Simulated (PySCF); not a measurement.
## A study: C4HF2O2, charge −1, SMILES `C#CC(F)(F)C(=O)[O-]`

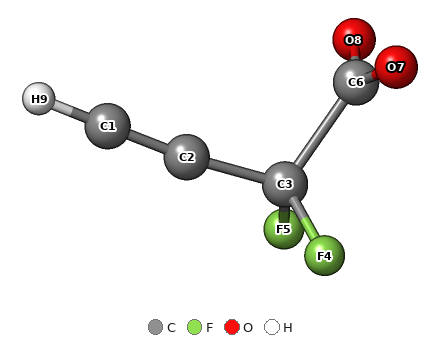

The molecule, with its atoms numbered as below. No frequency check shows the geometry to be a minimum.

Cartesian coordinates (Å):

```
C1      -2.1934    1.3539   -0.0060
C2      -1.3642    0.4853   -0.0049
C3      -0.2733   -0.4511    0.0009
F4      -0.3450   -1.2916    1.0929
F5      -0.3400   -1.3018   -1.0838
C6       1.1697    0.4042   -0.0018
O7       1.5627    0.6596    1.1242
O8       1.5679    0.6490   -1.1246
H9      -2.9129    2.1174   -0.0080
```

Part 1: Bonding charge

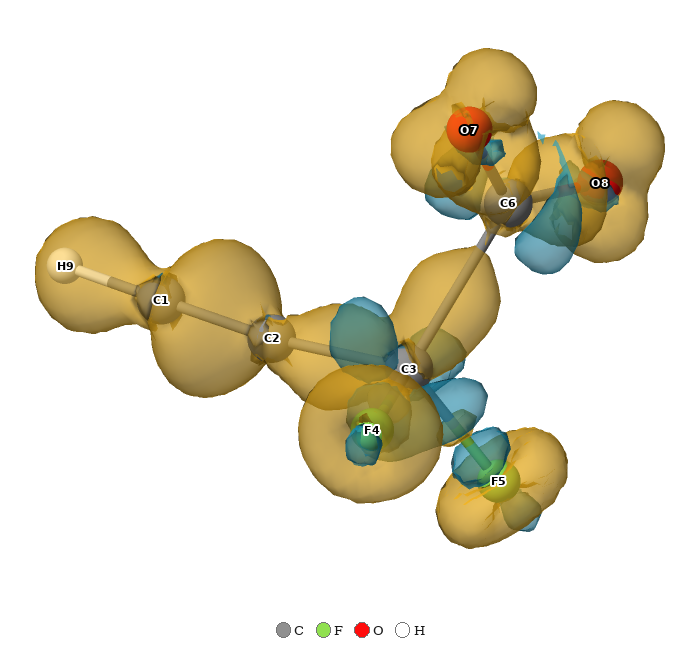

Deformation density (molecule less spherical, spin-averaged free atoms at the same positions), surfaces at ±0.15 e/Å³; yellow: gain, teal: loss.

Level of theory: B3LYP/def2-SVPD (PySCF), at a geometry from GFN2-xTB.

Q: Describe the bonding that the map shows.

A: C1–C2: +0.80 e/Å³ at the bond critical point (bond length 1.20 Å). C1–H9: +0.75 e/Å³ at the bond critical point (bond length 1.05 Å). C6–O8 and C6–O7: +0.62 e/Å³ at the bond critical point (bond length 1.22 Å). C2–C3: +0.61 e/Å³ at the bond critical point (bond length 1.44 Å). C3–C6: +0.37 e/Å³ at the bond critical point (bond length 1.68 Å). C3–F4 and C3–F5: 0.00 e/Å³ at the bond critical point (bond length 1.38 Å); up to 0.6 Å beside the axis the gain reaches +0.23 e/Å³. In all, 2.8 electrons gather in the regions of gain relative to the promolecule of neutral atoms (this includes the anion's extra charge). A small or negative value marks a very polar bond, one between electron-rich atoms, whose free-atom densities already overlap strongly, a long bond to a heavier atom, or a closed-shell contact such as a hydrogen bond.

Q: Where do the Hirshfeld charges lie?

A: The highest Hirshfeld charge is on C3 (+0.16 e), the lowest on O7 and O8 (−0.43 e).

| atom | charge (e) |
| --- | --- |
| C1 | −0.12 |
| C2 | −0.04 |
| C3 | +0.16 |
| F4 | −0.17 |
| F5 | −0.17 |
| C6 | +0.12 |
| O7 | −0.43 |
| O8 | −0.42 |
| H9 | +0.07 |

Part 2: Bond critical points

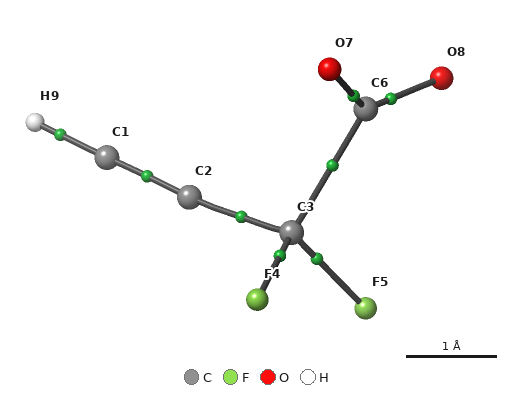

Molecular graph of the electron density (QTAIM): bond paths, bond critical points (green), ring points (magenta, if any); weak paths are dashed.

Q: How many critical points of each kind are there, and does the count close?

A: 9 nuclei, 8 bond, 0 ring and 0 cage critical points: 9 − 8 + 0 − 0 = 1, as the Poincaré–Hopf relation requires.

Q: Tabulate density, Laplacian, ellipticity and energy density at the bond critical points (atomic units).

A:
```
           bond  length (Å)  ρ (a.u.)  ∇²ρ (a.u.)     ε  H (a.u.)
C6–O8 (2 alike)       1.216     0.407       +0.09  0.07    −0.724
          C1–C2       1.201     0.402       −1.07  0.01    −0.558
          C1–H9       1.049     0.295       −1.21  0.01    −0.343
          C2–C3       1.438     0.291       −0.78  0.08    −0.265
C3–F4 (2 alike)       1.380     0.242       −0.15  0.31    −0.330
          C3–C6       1.677     0.196       −0.38  0.04    −0.140
```

Q: What kind of interaction is C2–C3?

A: Shared-shell (covalent): ρ = 0.291, ∇²ρ = −0.78, H = −0.265 a.u.

Part 3: Electrostatic potential

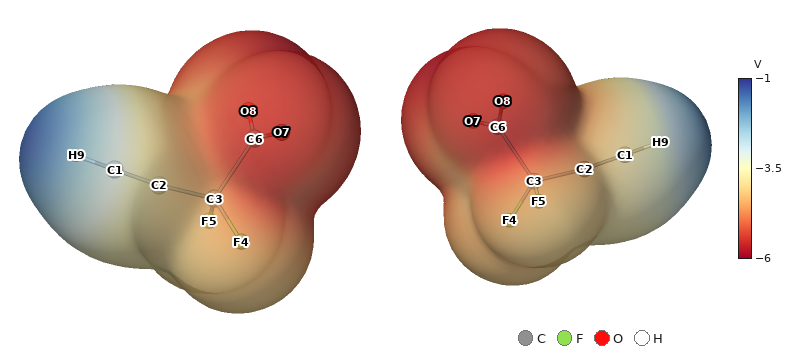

Electrostatic potential on the surface of electron density 0.001 a.u. (back view left, front view right).

Q: Where are the extremes of the potential on the surface?

A: Highest: −1.31 V, 1.3 Å from H9. Further maxima include −3.59 V, off the C2–C3 bond (2.0 to 2.1 Å from its atoms); −4.02 V, 1.6 Å from F4, and at like points elsewhere. Lowest: −5.81 V, near O7 (2.03 Å), O8 (2.12 Å) and C6 (2.21 Å). The surface is sampled at points, so like sites can differ by a few per cent and only the strongest of them is named.

Part 4: Removing or adding an electron

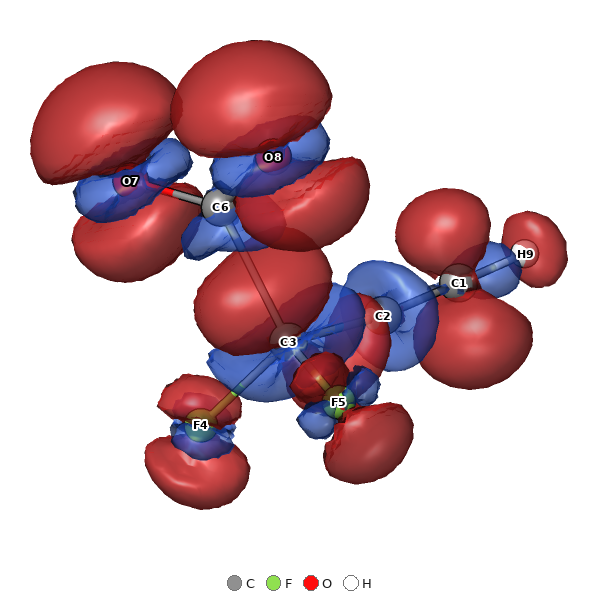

Fukui function f⁻ = ρ(N) − ρ(N−1) at fixed geometry, surfaces at ±0.02 e/Å³ (red positive, blue negative).

PySCF calculation, B3LYP/def2-SVPD, gas phase; geometry: GFN2-xTB.

Q: On which atoms does the density change most on removal of an electron?

A: f⁻ (Hirshfeld-condensed) is largest on O7 and O8 (0.23 each); the vertical detachment energy is 4.35 eV (the stability of the neutral species's solution wasn't checked). Condensed values hint at sites of electrophilic attack but needn't mark the atom that reacts. Orbital relaxation makes it negative in places (0.22 e in all).

Part 5: Localised orbitals

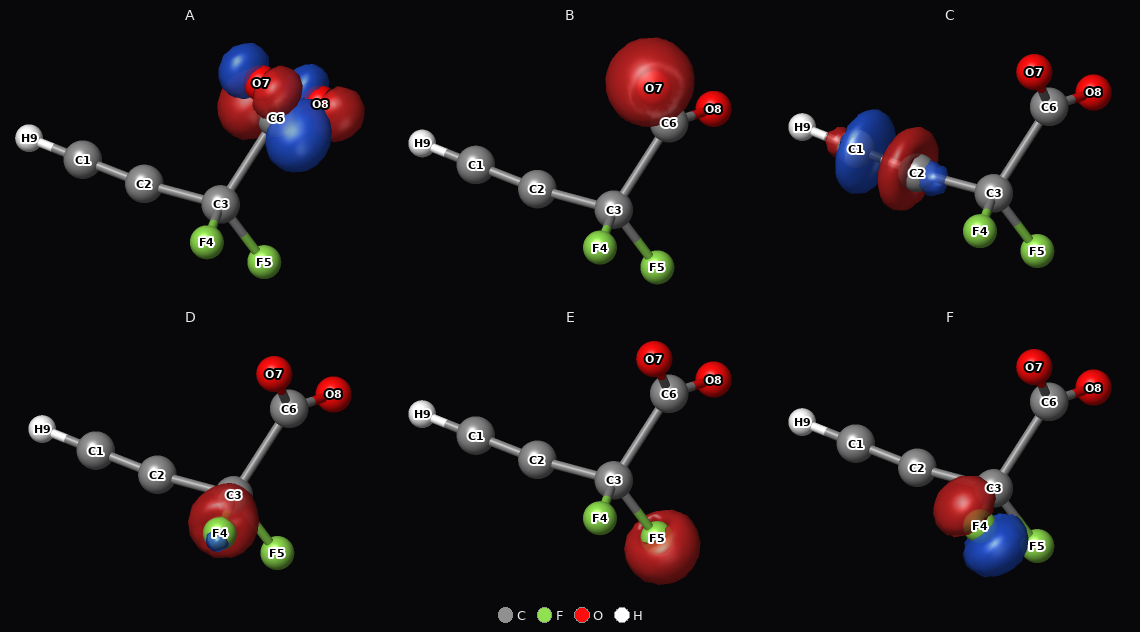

Intrinsic bond orbitals (IBO), occupied and valence-virtual; each surface holds about 70 % of the orbital's density. Energies are diagonal elements of the Fock matrix.

Method: BLYP/6-31G*; geometry: GFN2-xTB; program: PySCF. The basis has no diffuse functions, which an anion needs.

Q: Name the orbitals, with their atomic make-up and energies.

A: By panel:
- A: antibonding multicentre orbital mainly over C6, O8 and O7 (C6 54 %, O8 23 %, O7 23 %; 7.5 eV)
- B: lone pair on O7 (sp0.7-type) (O7 100 %; −7.0 eV)
- C: σ* orbital C1–C2 (C1 50 %, C2 50 %; 28.5 eV)
- D: σ bond F4–C3 (F4 70 %, C3 30 %; −16.0 eV)
- E: lone pair on F5 (sp0.4-type) (F5 100 %; −16.7 eV)
- F: lone pair on F4 (p-type) (F4 96 %; −4.6 eV)

Q: Which has the smallest and which the largest spatial spread?

A: Smallest: E (0.58 Å); largest: A (1.16 Å).

Q: How do all the valence pairs divide up?

A: 22 pairs: 10 lone pairs, 8 σ bonds and 4 two-centre π bonds.

The PySCF runs shown took 57 s, 2.8 min and 48 s on 1 thread of AMD EPYC (Zen 3) (shared host).
